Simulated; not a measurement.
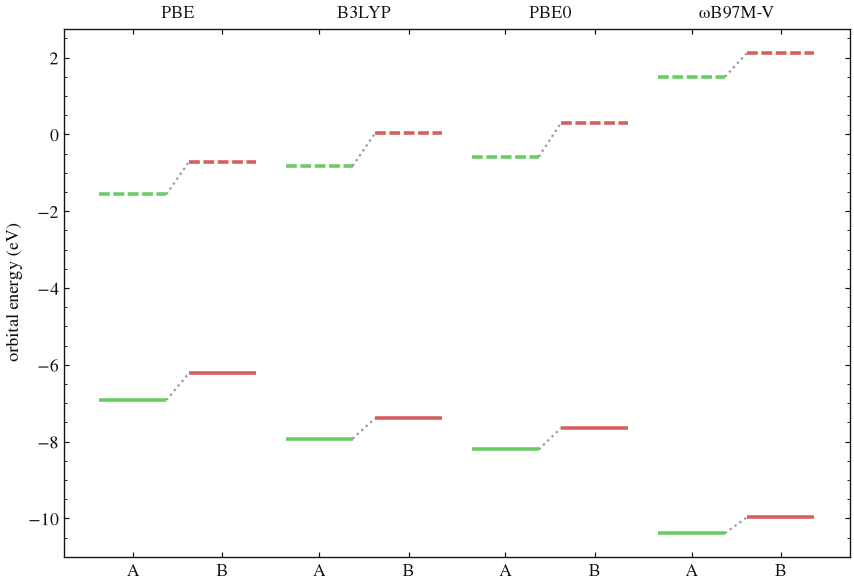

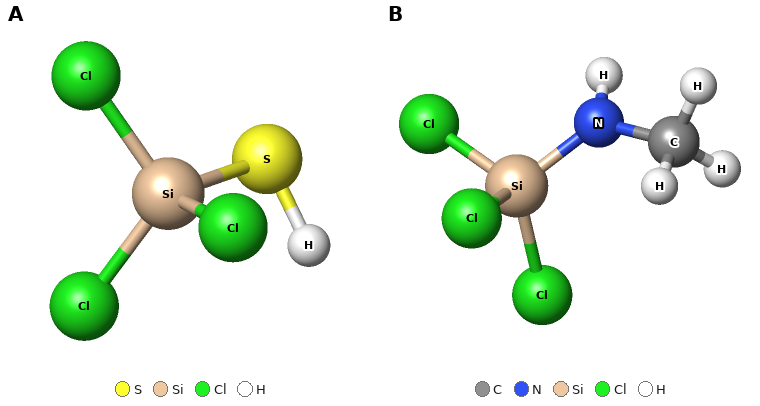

One change: A, SiHSCl₃ (SMILES S[Si](Cl)(Cl)Cl), becomes B, CH₄Cl₃NSi (SMILES CN[Si](Cl)(Cl)Cl). SH on Si is replaced by CH₄N (bound through N). HOMO (solid) and LUMO (dashed) computed in def2-TZVPP at PBE0-D4/def2-TZVP geometries, both minima by their frequencies, gas phase. Empty levels above zero depend strongly on the basis.

> What does the change do to HOMO and LUMO?

PBE: the HOMO rises by 0.70 eV, the LUMO rises by 0.84 eV, and the separation goes from 5.36 to 5.51 eV. B3LYP: the HOMO rises by 0.53 eV, the LUMO rises by 0.85 eV, and the separation goes from 7.10 to 7.42 eV. PBE0: the HOMO rises by 0.56 eV, the LUMO rises by 0.88 eV, and the separation goes from 7.62 to 7.95 eV. ωB97M-V: the HOMO rises by 0.43 eV, the LUMO rises by 0.63 eV, and the separation goes from 11.89 to 12.09 eV.

> Do the functionals agree on the effect?

They agree on the direction for both levels; the HOMO shift lies between 0.43 and 0.70 eV and the LUMO shift between 0.63 and 0.88 eV, while the separations themselves differ by up to 6.6 eV between functionals.
